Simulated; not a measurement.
# States layer by layer in H/K(100)

The density of states of H/K(100), projected onto the atoms of each layer (LDA, 3 × 3 k-points in the plane). Symbols along the top name the layers, the dashed line is the Fermi level. The brightest or darkest 1 % of values share one colour.

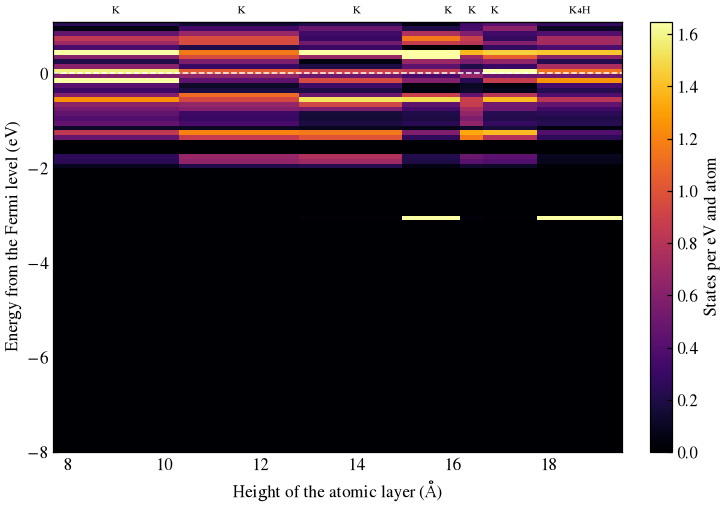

Within 1 eV of the Fermi level the K layer at 9.0 Å has the most states, 0.70 per eV and atom, and several layers, among them the K one at 16.4 Å, the fewest, 0.56. There is one H atom to 109.4 Å² of surface. H sits on the upper face alone, in hollows; whether it would rather sit elsewhere isn't told here. The lower face is bare. Only some of the empty bands were computed, so the map stops below the last of them and may lack states near its top.

Measured cost: 4.6 min on 4 threads of Arm Neoverse V1, shared host (relaxation of atoms and DOS, LDA, K20H, 21 atoms, k-mesh 3×3×1, cutoff 420 eV).
